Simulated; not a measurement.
# KF (CsCl type): the cost of one run

Computed with an electronic-structure code (DFT PBE, with the methods named in each step, unless a step's input says otherwise).

## (1) The starting structure

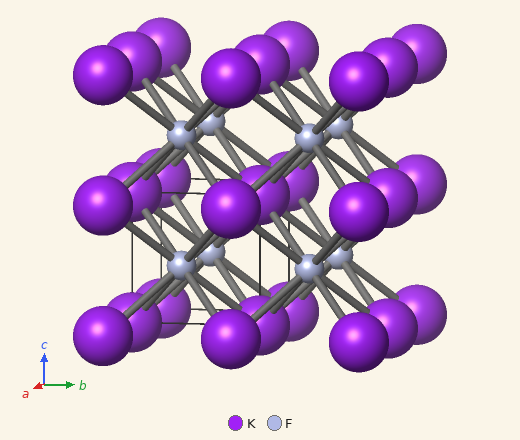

Start, viewed slightly off an axis; potassium purple, fluorine light blue. 2×2×2 cells are drawn. Atoms on the faces are drawn again on the opposite ones.

Coordinates:

```xyz
2
Lattice="3.2587 0.0000 0.0000 0.0000 3.2587 0.0000 0.0000 0.0000 3.2587" Properties=species:S:1:pos:R:3 pbc="T T T"
K     0.0000    0.0000    0.0000
F     1.6293    1.6293    1.6293
```

Whether this phase is the stable one at these pressures isn't tested.

Atoms are numbered in the order of the input: K1, F2.

## (2) The reference volume, LAPW

Contents of input.yaml:

```yaml
crystal:
  lattice:
    - [3.2586690256, 0.0, 0.0]
    - [0.0, 3.2586690256, 0.0]
    - [0.0, 0.0, 3.2586690256]
  atoms:
    - { symbol: K, position: [0.0, 0.0, 0.0] }
    - { symbol: F, position: [0.5, 0.5, 0.5] }
kpoints:
  mp_grid: { grid: [14, 14, 14] }
  band_path:
    path:
      - [0.0, 0.0, 0.0]
      - [0.0, 0.5, 0.0]
      - [0.5, 0.5, 0.0]
      - [0.0, 0.0, 0.0]
      - [0.5, 0.5, 0.5]
      - [0.0, 0.5, 0.0]
      - [0.5, 0.5, 0.5]
      - [0.5, 0.5, 0.0]
    npoints: 14
scf:
  occupations: { method: fermi_dirac, width: 0.05 }
hamiltonian:
  xc: pbe
  pseudopotentials: { kind: all_electron, lapw: { basis_error: 0.001 } }
output:
  forces: true
  stress: true
  eigenvalues: true
  populations: true
  dos: { projected: true, de: 0.2, e_range: [-14, 8] }
```

Started as:

```sh
$ dft run input.yaml --threads 1 --pin off --max-ram 2048MiB --backend cpu --events-out ev --progress --plain --runs-dir out
```

**Question.** How long does this run take on 1 thread of Arm Neoverse V1, shared host, and how much memory does it need?

About 18 s, with a peak of 0.35 GiB.
